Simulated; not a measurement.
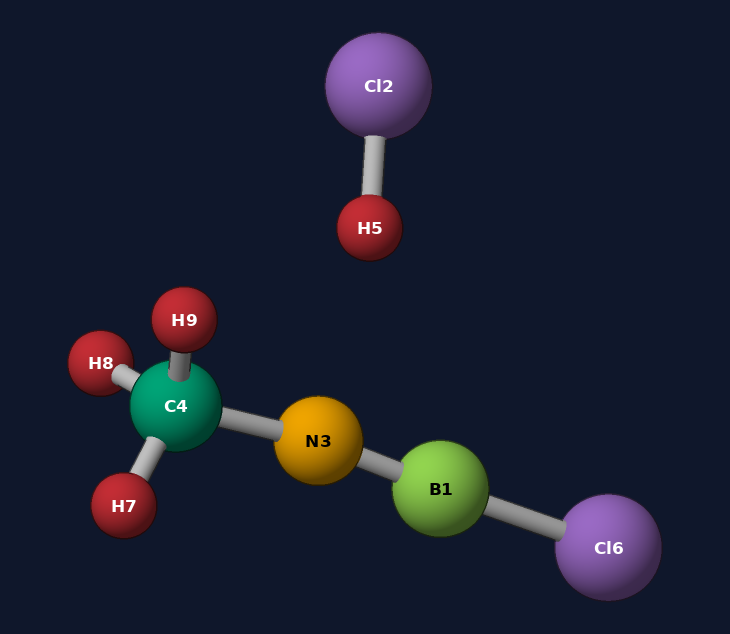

The questions are on Mulliken charges. The geometry was computed by an optimisation with PBE0-D4/def2-TZVP. Level of theory: RKS PBE0-D4/def2-TZVP.

Give the Mulliken charges atom by atom.

```json
{"atom": "B1", "value (e)": "−0.16"}
{"atom": "Cl2", "value (e)": "−0.30"}
{"atom": "N3", "value (e)": "0.06"}
{"atom": "C4", "value (e)": "−0.29"}
{"atom": "H5", "value (e)": "0.29"}
{"atom": "Cl6", "value (e)": "−0.05"}
{"atom": "H7", "value (e)": "0.15"}
{"atom": "H8", "value (e)": "0.15"}
{"atom": "H9", "value (e)": "0.15"}
```

Mulliken values depend strongly on the basis set and can even reverse the polarity of a bond.

Timing: the PBE0-D4/def2-TZVP run behind this (9 atoms in its input) took 3.3 min of wall time on 4 threads of Intel Xeon at 2.5 GHz. The host was shared, and the program was a development build.
